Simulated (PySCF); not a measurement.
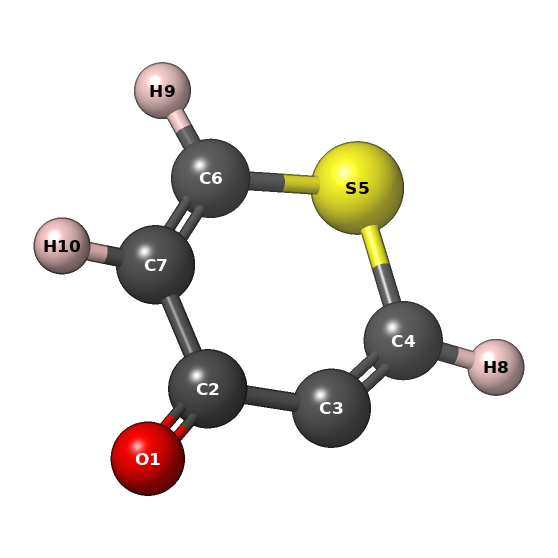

State: neutral, doublet. Computed geometry: GFN2-xTB optimisation. No frequency run is at hand to confirm it as a minimum. Computed with UKS B3LYP, pcH-1 on C H O S, non-relativistic (PySCF 2.14.0). Fermi-contact and spin-dipolar terms alone, no spin-orbit part.

Question. Which nucleus has the largest dipolar (anisotropic) hyperfine coupling?

Answer. 13C at C3: principal values −77.7, −60.8, 138.5 MHz.

List the isotropic and dipolar parts for the nuclei with the largest dipolar parts, one of each equivalent set.

| atom | isotope | a_iso (MHz) | dipolar part (MHz) |
| --- | --- | --- | --- |
| C3 | 13C | 299.6 | −77.7, −60.8, 138.5 |
| S5 | 33S | 6.9 | −15.1, −14.0, 29.1 |
| C4 | 13C | 19.5 | −12.9, −1.2, 14.2 |
| C2 | 13C | −4.1 | −8.2, −4.5, 12.7 |
| C7 | 13C | 34.9 | −6.1, −5.6, 11.7 |
| H8 | 1H | 93.7 | −5.4, −4.4, 9.8 |
| H10 | 1H | 23.1 | −3.7, −1.2, 4.9 |
| O1 | 17O | −2.8 | −3.5, −0.5, 4.0 |

Timing: the PySCF run behind this (10 atoms in its input) took 36 s of wall time on one thread (processor not recorded).
